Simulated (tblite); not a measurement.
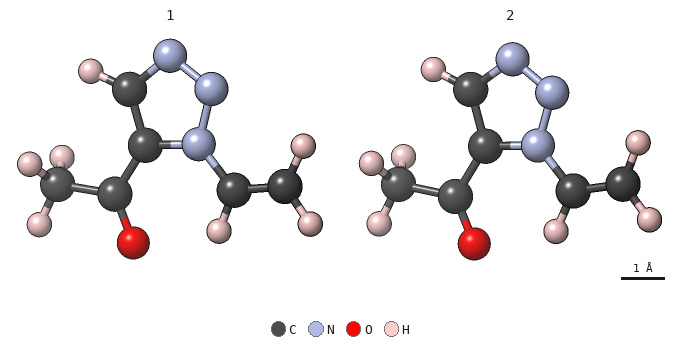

Two geometries of C6H7N3O, drawn at one scale. One is the start of a relaxation, the other its converged end. A ball-and-stick model, seen at a tilt.

Method: GFN2-xTB geometry optimisation, gas phase in tblite. 

Which geometry has the lower energy?

Structure 2 is the relaxed one. The energy falls by 5.53 kcal/mol in 36 geometry steps. The atom that moves furthest after the best rigid fit is an H atom (0.15 Å). Largest moves by element: H 0.15 Å, N 0.11 Å, C 0.07 Å, O 0.03 Å. Among the contacts that change: N–N 1.373 → 1.325 Å, N–N 1.320 → 1.280 Å, C–O 1.238 → 1.212 Å, C–N 1.394 → 1.373 Å. Among the angles between lasting bonds that change: C–C–H 118.6° → 124.2°, C–C–N 125.5° → 122.1°, C–C–O 119.2° → 122.5°. Cost: 0.21 s on 1 thread of Arm Neoverse V2 (shared host).
